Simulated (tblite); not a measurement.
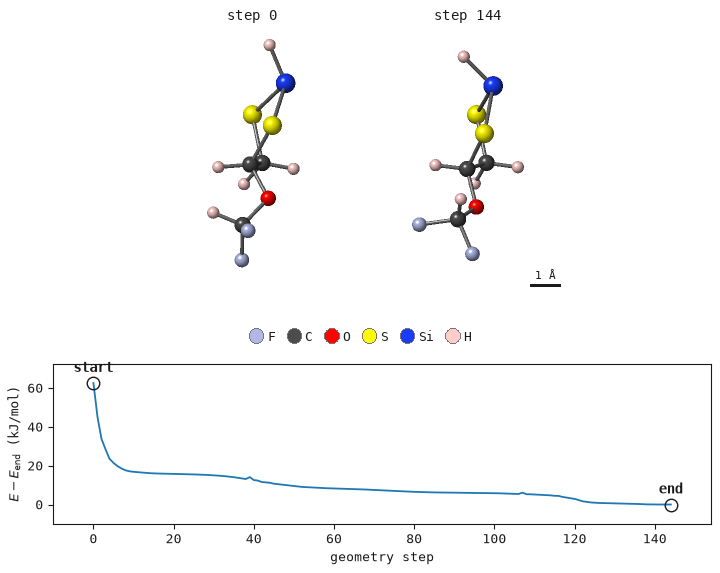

First and last geometry of a relaxation of C$_{3}$H$_{5}$F$_{2}$OS$_{2}$Si (multiplicity 2), with the history of the run. A ball-and-stick model, seen from a free direction.

Theory: GFN2-xTB geometry optimisation, gas phase in tblite. 

Q: Read the history and describe the run.

A: It converged. Over 144 geometry steps the energy falls by 62.5 kJ/mol. The largest move after the best rigid fit is that of an F atom, 1.93 Å. By element the largest moves are F 1.93 Å, H 1.69 Å, O 0.54 Å, Si 0.36 Å, C 0.34 Å, S 0.32 Å. Among the contacts that change: C–C 1.477 → 1.517 Å, C–F 1.371 → 1.333 Å, C–H 1.126 → 1.089 Å, C–S 1.808 → 1.842 Å. Among the angles between lasting bonds that change: O–C–H 106.8° → 114.2°, S–Si–S 92.7° → 99.6°, S–C–H 113.4° → 106.5°. Among other motions, torsion angles change about C–O by about 55°, C–O by about 50°. Cost: 1.3 s on 1 thread of Arm Neoverse V1 (shared host).
